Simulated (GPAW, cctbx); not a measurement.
# Structure factors of HfO₂ by PBE, LDA, revPBE and r²SCAN

HfO₂, cubic, space group Fm3̄m (No. 225), with a = 5.097 Å. The same cell was run with PBE, LDA, revPBE and r²SCAN in GPAW, and the bars show how far three structure factors of the conventional cell lie from those by PBE. The cell and the atoms were relaxed with PBE first. Core electrons are frozen as in free atoms, for r²SCAN as in those by PBE.

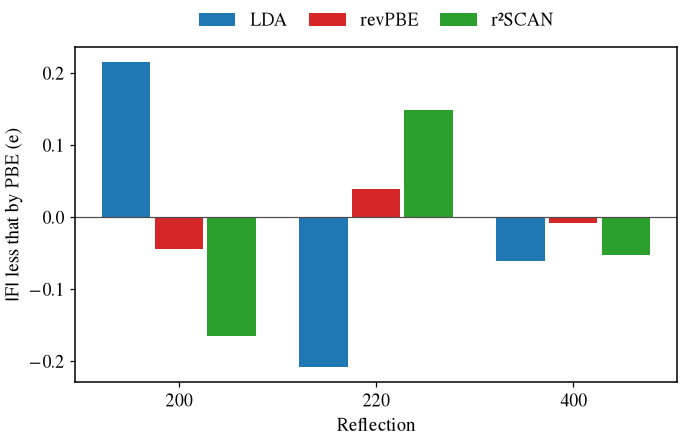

| functional | F(200) (e) | F(220) (e) | F(400) (e) |
| --- | --- | --- | --- |
| PBE | 195.719 | 258.340 | 216.500 |
| LDA | 195.934 | 258.132 | 216.439 |
| revPBE | 195.675 | 258.378 | 216.491 |
| r²SCAN | 195.554 | 258.488 | 216.447 |

The largest difference is 0.215 e, by LDA on 200. For comparison, bonding itself changes |F| of 200 by −3.272 e with PBE, so the choice of functional is a small correction to it. Pure HfO₂ takes this form only at high temperature.

Values given without a source come from calculations.

What the underlying runs cost (HfO2), on shared hosts:

| program | run | level | atoms | k-mesh | cutoff | hardware | runs | wall time |
| --- | --- | --- | --- | --- | --- | --- | --- | --- |
| GPAW | SCF and density | PBE | 3 | 6×6×6 | 550 eV | 4 MPI ranks of Arm Neoverse N1 | 1 | 9.4 s |
| cctbx | structure factors | – | – | – | – | 1 thread of Arm Neoverse N1 | 4 | 0.38 to 0.41 s each |
| GPAW | SCF and density | LDA | 3 | 6×6×6 | 550 eV | 4 MPI ranks of Arm Neoverse N1 | 1 | 8.9 s |
| GPAW | SCF and density | revPBE | 3 | 6×6×6 | 550 eV | 4 MPI ranks of Arm Neoverse N1 | 1 | 9.4 s |
| GPAW | SCF and density | r2SCAN | 3 | 6×6×6 | 550 eV | 4 MPI ranks of Arm Neoverse N1 | 1 | 14 s |

Each time is that of one step. Some steps read the files of earlier runs, which need not all be listed here.
